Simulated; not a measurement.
**C7H6F2O: geometry at several levels**

Aim: geometry at several levels, for C7H6F2O, with the cost of each level.

Program: an electronic-structure code. Level of theory: the levels named in each step. These are calculated values, not measurements.

### Step 1. The starting structure

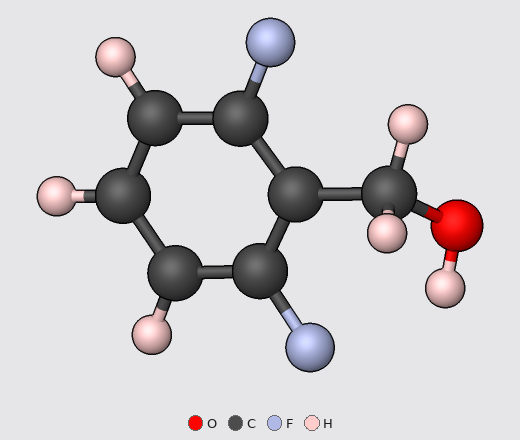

The starting structure, seen from a chosen angle (oxygen red, carbon dark grey, fluorine light blue, hydrogen pink).

Coordinates:

```xyz
16

O    -2.4389   -0.9335    0.7870
C    -1.9086    0.1767    0.1138
C    -0.4026    0.1415   -0.0272
C     0.2672   -0.9616   -0.5455
F    -0.4633   -2.0243   -0.9549
C     1.6419   -1.0233   -0.6698
C     2.3989    0.0644   -0.2720
C     1.7799    1.1920    0.2373
C     0.4017    1.2100    0.3530
F    -0.1837    2.3174    0.8465
H    -2.2474   -1.7341    0.2840
H    -2.1984    1.0485    0.7042
H    -2.3519    0.2738   -0.8909
H     2.0976   -1.9120   -1.0758
H     3.4729    0.0341   -0.3631
H     2.3468    2.0549    0.5480
```

### Step 2. A rough first relaxation, PBE-D4/def2-SVP

This run stands in another session on the same molecule. It ended at:

```xyz
16

O    -2.4448   -0.9307    0.8291
C    -1.9290    0.1637    0.0997
C    -0.4170    0.1513   -0.0282
C     0.2577   -0.9606   -0.5594
F    -0.4996   -2.0173   -0.9578
C     1.6452   -1.0375   -0.6928
C     2.4120    0.0630   -0.2770
C     1.7952    1.2024    0.2586
C     0.3990    1.2238    0.3723
F    -0.1915    2.3223    0.8831
H    -2.1944   -1.7342    0.3355
H    -2.2322    1.0847    0.6342
H    -2.3695    0.2317   -0.9280
H     2.1003   -1.9442   -1.1147
H     3.5076    0.0301   -0.3717
H     2.3729    2.0759    0.5919
```

### Step 3. Relaxation, HF/STO-3G

Input file input.yaml:

```yaml
crystal:
  periodic: [false, false, false]
  atoms:
    - { symbol: O, position_ang: [-2.44480545, -0.93070003, 0.82913087] }
    - { symbol: C, position_ang: [-1.9289587, 0.16370058, 0.09967501] }
    - { symbol: C, position_ang: [-0.41698288, 0.15126538, -0.02821075] }
    - { symbol: C, position_ang: [0.25765671, -0.96063937, -0.55940844] }
    - { symbol: F, position_ang: [-0.49959271, -2.01732327, -0.95782108] }
    - { symbol: C, position_ang: [1.64524468, -1.03749935, -0.69275662] }
    - { symbol: C, position_ang: [2.4119534, 0.0629941, -0.27697612] }
    - { symbol: C, position_ang: [1.79518928, 1.20243191, 0.25862659] }
    - { symbol: C, position_ang: [0.39904882, 1.22380461, 0.37228681] }
    - { symbol: F, position_ang: [-0.19145378, 2.32234117, 0.88314142] }
    - { symbol: H, position_ang: [-2.19439054, -1.73421495, 0.33545762] }
    - { symbol: H, position_ang: [-2.23220999, 1.08470972, 0.63417031] }
    - { symbol: H, position_ang: [-2.36948718, 0.23170181, -0.92799343] }
    - { symbol: H, position_ang: [2.1003319, -1.94423451, -1.11474503] }
    - { symbol: H, position_ang: [3.50760295, 0.03011888, -0.37171483] }
    - { symbol: H, position_ang: [2.37287349, 2.07592332, 0.59185765] }
basis:
  gaussian: { orbitals: STO-3G }
hamiltonian:
  xc: hf
relax:
  f_tol: 0.004
  max_steps: 150
```

Started as:

```sh
$ dft run input.yaml --threads 4 --pin off --max-ram 10240MiB --backend cpu --events-out ev --progress --plain --runs-dir out
```

The log of the run, cut to the lines that bear on the results:

```text
Warning: RAYON_NUM_THREADS=4 ignored (pool sized by the plan → 4); use --threads N
[...]
Functional definition: HF
[...]
889 factors; integrals over basis functions are off by at most 1.2e-5 eV
[...]
mean field -14564.02108837 eV, -535.2179031495 hartree, gradient 1.3e-5 eV, S^2 0.000000; 0 other end points of the search recorded, 0 dependent functions left out
[...]
reference -14564.02108837 eV, -535.2179031495 hartree; 37, 37 occupied and 19, 19 virtual orbitals, 889 factors
relax step   1: F+E_penalty+E_count = -14564.02108837 eV  Δ(F+E_penalty+E_count) = +0.000e0 eV  max|allowed force component| = 1.966e0 eV/Å  Δτ_max = 0.0000 Å  (29 SCF iters, accepted)
[...]
relax step   4: F+E_penalty+E_count = -14564.13755861 eV  Δ(F+E_penalty+E_count) = -6.393e-4 eV  max|allowed force component| = 5.382e-2 eV/Å  Δτ_max = 0.0179 Å  (28 SCF iters, accepted)
[...]
relax step   7: F+E_penalty+E_count = -14564.13881238 eV  Δ(F+E_penalty+E_count) = -2.293e-4 eV  max|allowed force component| = 2.298e-2 eV/Å  Δτ_max = 0.0165 Å  (27 SCF iters, accepted)
[...]
relax step  10: F+E_penalty+E_count = -14564.13897475 eV  Δ(F+E_penalty+E_count) = -6.616e-6 eV  max|allowed force component| = 7.644e-3 eV/Å  Δτ_max = 0.0009 Å  (29 SCF iters, accepted)
[...]
relax step  11: F+E_penalty+E_count = -14564.13897575 eV  Δ(F+E_penalty+E_count) = -1.003e-6 eV  max|allowed force component| = 4.383e-3 eV/Å  Δτ_max = 0.0003 Å  (28 SCF iters, accepted)
[...]
Total energy: -14564.13897618 eV, -535.2222354466 hartree
Atom 0 at    -2.456462    -0.985155     0.762423 Å, force    -0.000097     0.000105     0.000025 eV/Å
Atom 1 at    -1.926119     0.179462     0.113546 Å, force    -0.000156    -0.000311    -0.000204 eV/Å
Atom 2 at    -0.395151     0.154412    -0.016385 Å, force     0.000327     0.000291     0.000303 eV/Å
Atom 3 at     0.250963    -0.974364    -0.526699 Å, force    -0.000098     0.000123    -0.000070 eV/Å
Atom 4 at    -0.511590    -2.039984    -0.890910 Å, force     0.000098    -0.000049    -0.000039 eV/Å
Atom 5 at     1.633644    -1.032841    -0.661729 Å, force     0.000160    -0.000052    -0.000022 eV/Å
Atom 6 at     2.393763     0.061796    -0.279718 Å, force     0.000026    -0.000217    -0.000120 eV/Å
Atom 7 at     1.788957     1.196151     0.231187 Å, force    -0.000231     0.000193    -0.000076 eV/Å
Atom 8 at     0.400051     1.236298     0.362149 Å, force    -0.000076     0.000043     0.000039 eV/Å
Atom 9 at    -0.188696     2.349385     0.863335 Å, force    -0.000017    -0.000075    -0.000103 eV/Å
Atom 10 at    -2.132222    -1.730847     0.197262 Å, force     0.000043     0.000067    -0.000043 eV/Å
Atom 11 at    -2.216454     1.046713     0.712393 Å, force     0.000057    -0.000045    -0.000067 eV/Å
Atom 12 at    -2.368293     0.307834    -0.884822 Å, force    -0.000007    -0.000003     0.000206 eV/Å
Atom 13 at     2.094634    -1.926106    -1.059991 Å, force    -0.000122    -0.000039     0.000051 eV/Å
Atom 14 at     3.471694     0.027411    -0.381072 Å, force     0.000016    -0.000041    -0.000034 eV/Å
Atom 15 at     2.373301     2.054214     0.533751 Å, force     0.000077     0.000009     0.000153 eV/Å
Dipole moment:     0.386980     0.003362    -0.275892 e Å
```

Wall time 9.7 s (4 threads of Arm Neoverse V2, shared host); peak memory 0.14 GiB.

Relaxation path:

| step | energy from step 1 (eV) | largest force component (eV/Å) |
| --- | --- | --- |
| 1 | 0.0000 | 1.9664 |
| 2 | -0.1108 | 0.3794 |
| 3 | -0.1158 | 0.0394 |
| 4 | -0.1165 | 0.0538 |
| 5 | -0.1170 | 0.0342 |
| 6 | -0.1175 | 0.0320 |
| 7 | -0.1177 | 0.0230 |
| 8 | -0.1179 | 0.0235 |
| 9 | -0.1179 | 0.0120 |
| 10 | -0.1179 | 0.0076 |
| 11 | -0.1179 | 0.0044 |
| 12 | -0.1179 | 0.0003 |

Step 1 is the start.

Before: Bond lengths (14 of 16 bonds, heavy atoms first): O1–C2 1.413 Å, C2–C3 1.517 Å, C3–C4 1.405 Å, C4–F5 1.360 Å, C4–C6 1.396 Å, C6–C7 1.404 Å, C7–C8 1.402 Å, C3–C9 1.406 Å, C8–C9 1.401 Å, C9–F10 1.348 Å, O1–H11 0.976 Å, C2–H12 1.107 Å, C2–H13 1.120 Å, C6–H14 1.099 Å. Angles (14 of 25 angles, heavy atoms first): O1–C2–C3 113.6°, C2–C3–C4 121.1°, C2–C3–C9 123.2°, C4–C3–C9 115.6°, C3–C4–F5 117.3°, C3–C4–C6 123.8°, F5–C4–C6 118.9°, C4–C6–C7 118.1°, C6–C7–C8 120.7°, C7–C8–C9 118.8°, C3–C9–C8 122.9°, C3–C9–F10 118.4°, C8–C9–F10 118.7°, O1–C2–H12 107.2°.

After: Bond lengths (14 of 16 bonds, heavy atoms first): O1–C2 1.435 Å, C2–C3 1.537 Å, C3–C4 1.397 Å, C4–F5 1.360 Å, C4–C6 1.390 Å, C6–C7 1.386 Å, C7–C8 1.383 Å, C3–C9 1.395 Å, C8–C9 1.396 Å, C9–F10 1.355 Å, O1–H11 0.990 Å, C2–H12 1.093 Å, C2–H13 1.099 Å, C6–H14 1.081 Å. Angles (14 of 25 angles, heavy atoms first): O1–C2–C3 113.2°, C2–C3–C4 120.3°, C2–C3–C9 122.2°, C4–C3–C9 117.5°, C3–C4–F5 118.1°, C3–C4–C6 122.0°, F5–C4–C6 119.9°, C4–C6–C7 119.0°, C6–C7–C8 120.6°, C7–C8–C9 119.6°, C3–C9–C8 121.3°, C3–C9–F10 119.3°, C8–C9–F10 119.4°, O1–C2–H12 107.3°.

### Step 4. Relaxation, HF/6-31G*

Edit input.yaml of step 3 so:

```diff
@@ -20,3 +20,3 @@
 basis:
-  gaussian: { orbitals: STO-3G }
+  gaussian: { orbitals: "6-31G*" }
 hamiltonian:
```

Started as:

```sh
$ dft run input.yaml --threads 4 --pin off --max-ram 10240MiB --backend cpu --events-out ev --progress --plain --runs-dir out
```

The log of the run:

```text
Warning: RAYON_NUM_THREADS=4 ignored (pool sized by the plan → 4); use --threads N
The last accepted step is kept in <dir> (removed where the run ends without a failure and the disk answers)
Engine: dft, aarch64-unknown-linux-gnu
[... 1 set-up line as earlier in the session ...]
  exchange = exact_x
  correlation = 0
1771 factors; integrals over basis functions are off by at most 4.2e-4 eV
mean field evaluation 1: about -14751.1183 eV, gradient 4.5e1 eV
mean field evaluation 2: about -14751.2850 eV, gradient 4.5e1 eV
mean field evaluation 4: about -14756.1029 eV, gradient 5.8e0 eV
mean field evaluation 8: about -14756.2016 eV, gradient 1.4e-1 eV
mean field -14756.20174606 eV, -542.2804120551 hartree, gradient 2.6e-5 eV, S^2 0.000000; 0 other end points of the search recorded, 0 dependent functions left out
the calculation of the forces begins
reference -14756.20174606 eV, -542.2804120551 hartree; 37, 37 occupied and 125, 125 virtual orbitals, 1771 factors
relax step   1: F+E_penalty+E_count = -14756.20174606 eV  Δ(F+E_penalty+E_count) = +0.000e0 eV  max|allowed force component| = 1.392e0 eV/Å  Δτ_max = 0.0000 Å  (35 SCF iters, accepted)
these checks for a lower state are left out or cut short: starts, cluster_reference, orbital_swaps, neighbouring_geometries, increment
1771 factors; integrals over basis functions are off by at most 3.9e-4 eV
mean field evaluation 16: about -14756.4000 eV, gradient 6.3e-4 eV
mean field -14756.40001561 eV, -542.2876983266 hartree, gradient 3.7e-5 eV, S^2 0.000000; 0 other end points of the search recorded, 0 dependent functions left out
the calculation of the forces begins
reference -14756.40001561 eV, -542.2876983266 hartree; 37, 37 occupied and 125, 125 virtual orbitals, 1771 factors
relax step   2: F+E_penalty+E_count = -14756.40001561 eV  Δ(F+E_penalty+E_count) = -1.983e-1 eV  max|allowed force component| = 3.514e-1 eV/Å  Δτ_max = 0.0375 Å  (35 SCF iters, accepted)
these checks for a lower state are left out or cut short: starts, cluster_reference, orbital_swaps, neighbouring_geometries, increment
1771 factors; integrals over basis functions are off by at most 3.8e-4 eV
mean field -14756.41250442 eV, -542.2881572818 hartree, gradient 3.6e-5 eV, S^2 0.000000; 0 other end points of the search recorded, 0 dependent functions left out
the calculation of the forces begins
reference -14756.41250442 eV, -542.2881572818 hartree; 37, 37 occupied and 125, 125 virtual orbitals, 1771 factors
relax step   3: F+E_penalty+E_count = -14756.41250442 eV  Δ(F+E_penalty+E_count) = -1.249e-2 eV  max|allowed force component| = 9.284e-2 eV/Å  Δτ_max = 0.0281 Å  (38 SCF iters, accepted)
these checks for a lower state are left out or cut short: starts, cluster_reference, orbital_swaps, neighbouring_geometries, increment
1771 factors; integrals over basis functions are off by at most 3.8e-4 eV
mean field evaluation 32: about -14756.4136 eV, gradient 2.2e-5 eV
mean field -14756.41361720 eV, -542.2881981758 hartree, gradient 3.7e-5 eV, S^2 0.000000; 0 other end points of the search recorded, 0 dependent functions left out
the calculation of the forces begins
reference -14756.41361720 eV, -542.2881981758 hartree; 37, 37 occupied and 125, 125 virtual orbitals, 1771 factors
relax step   4: F+E_penalty+E_count = -14756.41361720 eV  Δ(F+E_penalty+E_count) = -1.113e-3 eV  max|allowed force component| = 4.518e-2 eV/Å  Δτ_max = 0.0170 Å  (38 SCF iters, accepted)
these checks for a lower state are left out or cut short: starts, cluster_reference, orbital_swaps, neighbouring_geometries, increment
1771 factors; integrals over basis functions are off by at most 3.8e-4 eV
mean field -14756.41448818 eV, -542.2882301838 hartree, gradient 3.7e-5 eV, S^2 0.000000; 0 other end points of the search recorded, 0 dependent functions left out
the calculation of the forces begins
reference -14756.41448818 eV, -542.2882301838 hartree; 37, 37 occupied and 125, 125 virtual orbitals, 1771 factors
relax step   5: F+E_penalty+E_count = -14756.41448818 eV  Δ(F+E_penalty+E_count) = -8.710e-4 eV  max|allowed force component| = 3.004e-2 eV/Å  Δτ_max = 0.0267 Å  (38 SCF iters, accepted)
these checks for a lower state are left out or cut short: starts, cluster_reference, orbital_swaps, neighbouring_geometries, increment
1771 factors; integrals over basis functions are off by at most 3.8e-4 eV
mean field -14756.41490122 eV, -542.2882453625 hartree, gradient 3.7e-5 eV, S^2 0.000000; 0 other end points of the search recorded, 0 dependent functions left out
the calculation of the forces begins
reference -14756.41490122 eV, -542.2882453625 hartree; 37, 37 occupied and 125, 125 virtual orbitals, 1771 factors
relax step   6: F+E_penalty+E_count = -14756.41490122 eV  Δ(F+E_penalty+E_count) = -4.130e-4 eV  max|allowed force component| = 3.200e-2 eV/Å  Δτ_max = 0.0242 Å  (37 SCF iters, accepted)
these checks for a lower state are left out or cut short: starts, cluster_reference, orbital_swaps, neighbouring_geometries, increment
1771 factors; integrals over basis functions are off by at most 3.8e-4 eV
mean field -14756.41511032 eV, -542.2882530468 hartree, gradient 3.7e-5 eV, S^2 0.000000; 0 other end points of the search recorded, 0 dependent functions left out
the calculation of the forces begins
reference -14756.41511032 eV, -542.2882530468 hartree; 37, 37 occupied and 125, 125 virtual orbitals, 1771 factors
relax step   7: F+E_penalty+E_count = -14756.41511032 eV  Δ(F+E_penalty+E_count) = -2.091e-4 eV  max|allowed force component| = 2.382e-2 eV/Å  Δτ_max = 0.0244 Å  (37 SCF iters, accepted)
these checks for a lower state are left out or cut short: starts, cluster_reference, orbital_swaps, neighbouring_geometries, increment
1771 factors; integrals over basis functions are off by at most 3.8e-4 eV
mean field -14756.41521349 eV, -542.2882568381 hartree, gradient 1.5e-5 eV, S^2 0.000000; 0 other end points of the search recorded, 0 dependent functions left out
the calculation of the forces begins
reference -14756.41521349 eV, -542.2882568381 hartree; 37, 37 occupied and 125, 125 virtual orbitals, 1771 factors
relax step   8: F+E_penalty+E_count = -14756.41521349 eV  Δ(F+E_penalty+E_count) = -1.032e-4 eV  max|allowed force component| = 1.426e-2 eV/Å  Δτ_max = 0.0094 Å  (30 SCF iters, accepted)
these checks for a lower state are left out or cut short: starts, cluster_reference, orbital_swaps, neighbouring_geometries, increment
1771 factors; integrals over basis functions are off by at most 3.8e-4 eV
mean field evaluation 64: about -14756.4152 eV, gradient 2.0e-4 eV
mean field -14756.41523378 eV, -542.2882575840 hartree, gradient 2.0e-5 eV, S^2 0.000000; 0 other end points of the search recorded, 0 dependent functions left out
the calculation of the forces begins
reference -14756.41523378 eV, -542.2882575840 hartree; 37, 37 occupied and 125, 125 virtual orbitals, 1771 factors
relax step   9: F+E_penalty+E_count = -14756.41523378 eV  Δ(F+E_penalty+E_count) = -2.030e-5 eV  max|allowed force component| = 4.874e-3 eV/Å  Δτ_max = 0.0024 Å  (28 SCF iters, accepted)
these checks for a lower state are left out or cut short: starts, cluster_reference, orbital_swaps, neighbouring_geometries, increment
1771 factors; integrals over basis functions are off by at most 3.8e-4 eV
mean field -14756.41523795 eV, -542.2882577373 hartree, gradient 6.5e-5 eV, S^2 0.000000; 0 other end points of the search recorded, 0 dependent functions left out
the calculation of the forces begins
reference -14756.41523795 eV, -542.2882577373 hartree; 37, 37 occupied and 125, 125 virtual orbitals, 1771 factors
relax step  10: F+E_penalty+E_count = -14756.41523795 eV  Δ(F+E_penalty+E_count) = -4.172e-6 eV  max|allowed force component| = 1.836e-3 eV/Å  Δτ_max = 0.0015 Å  (26 SCF iters, accepted)
1771 factors; integrals over basis functions are off by at most 3.8e-4 eV
mean field -14756.41523795 eV, -542.2882577373 hartree, gradient 6.5e-5 eV, S^2 0.000000; 1 other end points of the search recorded, 0 dependent functions left out
the calculation of the forces begins
reference -14756.41523795 eV, -542.2882577373 hartree; 37, 37 occupied and 125, 125 virtual orbitals, 1771 factors
Total energy: -14756.41523795 eV, -542.2882577373 hartree
Atom 0 at    -2.400881    -0.865528     0.883050 Å, force     0.001000     0.000755    -0.001836 eV/Å
Atom 1 at    -1.909773     0.162153     0.070036 Å, force    -0.001294     0.000216     0.000625 eV/Å
Atom 2 at    -0.398776     0.154330    -0.045158 Å, force     0.001491    -0.001082     0.000032 eV/Å
Atom 3 at     0.270829    -0.930930    -0.584132 Å, force    -0.001567    -0.000615    -0.001283 eV/Å
Atom 4 at    -0.471690    -1.960141    -1.004142 Å, force     0.000214     0.000282     0.000116 eV/Å
Atom 5 at     1.636961    -1.010082    -0.711117 Å, force     0.000916     0.000707     0.001201 eV/Å
Atom 6 at     2.394379     0.065291    -0.271124 Å, force     0.000093    -0.000452    -0.000992 eV/Å
Atom 7 at     1.783897     1.178170     0.276133 Å, force    -0.000310    -0.000991     0.001643 eV/Å
Atom 8 at     0.406669     1.194254     0.377847 Å, force    -0.000651     0.001597     0.000227 eV/Å
Atom 9 at    -0.167946     2.271645     0.902659 Å, force     0.000262    -0.000143    -0.000088 eV/Å
Atom 10 at    -2.251627    -1.698237     0.457139 Å, force    -0.000230    -0.001088     0.001371 eV/Å
Atom 11 at    -2.230446     1.088169     0.518431 Å, force    -0.000087     0.000333     0.000288 eV/Å
Atom 12 at    -2.345269     0.106858    -0.923560 Å, force    -0.000073     0.000149    -0.000569 eV/Å
Atom 13 at     2.083740    -1.886790    -1.139313 Å, force    -0.000086    -0.000437     0.000011 eV/Å
Atom 14 at     3.464748     0.032773    -0.356840 Å, force     0.000121     0.000402    -0.000489 eV/Å
Atom 15 at     2.347205     2.022446     0.624810 Å, force     0.000201     0.000366    -0.000259 eV/Å
Dipole moment:     0.499353    -0.050979    -0.346128 e Å
```

Wall time 27 s (4 threads of Arm Neoverse V2, shared host); peak memory 0.51 GiB.

Relaxation path:

```csv
step,E - E(step 1) (eV),largest force component (eV/Å)
1,0.0000,1.3916
2,-0.1983,0.3514
3,-0.2108,0.0928
4,-0.2119,0.0452
5,-0.2127,0.0300
6,-0.2132,0.0320
7,-0.2134,0.0238
8,-0.2135,0.0143
9,-0.2135,0.0049
10,-0.2135,0.0018
```

Step 1 is the start.

Before: Bond lengths (14 of 16 bonds, heavy atoms first): O1–C2 1.413 Å, C2–C3 1.517 Å, C3–C4 1.405 Å, C4–F5 1.360 Å, C4–C6 1.396 Å, C6–C7 1.404 Å, C7–C8 1.402 Å, C3–C9 1.406 Å, C8–C9 1.401 Å, C9–F10 1.348 Å, O1–H11 0.976 Å, C2–H12 1.107 Å, C2–H13 1.120 Å, C6–H14 1.099 Å. Angles (14 of 25 angles, heavy atoms first): O1–C2–C3 113.6°, C2–C3–C4 121.1°, C2–C3–C9 123.2°, C4–C3–C9 115.6°, C3–C4–F5 117.3°, C3–C4–C6 123.8°, F5–C4–C6 118.9°, C4–C6–C7 118.1°, C6–C7–C8 120.7°, C7–C8–C9 118.8°, C3–C9–C8 122.9°, C3–C9–F10 118.4°, C8–C9–F10 118.7°, O1–C2–H12 107.2°.

After: Bond lengths (14 of 16 bonds, heavy atoms first): O1–C2 1.399 Å, C2–C3 1.515 Å, C3–C4 1.384 Å, C4–F5 1.337 Å, C4–C6 1.374 Å, C6–C7 1.387 Å, C7–C8 1.382 Å, C3–C9 1.382 Å, C8–C9 1.381 Å, C9–F10 1.329 Å, O1–H11 0.947 Å, C2–H12 1.078 Å, C2–H13 1.086 Å, C6–H14 1.073 Å. Angles (14 of 25 angles, heavy atoms first): O1–C2–C3 113.0°, C2–C3–C4 121.1°, C2–C3–C9 123.6°, C4–C3–C9 115.3°, C3–C4–F5 117.2°, C3–C4–C6 124.2°, F5–C4–C6 118.6°, C4–C6–C7 118.0°, C6–C7–C8 120.6°, C7–C8–C9 118.6°, C3–C9–C8 123.4°, C3–C9–F10 118.6°, C8–C9–F10 118.0°, O1–C2–H12 106.6°.

(Part 1 of 2 ends here.)
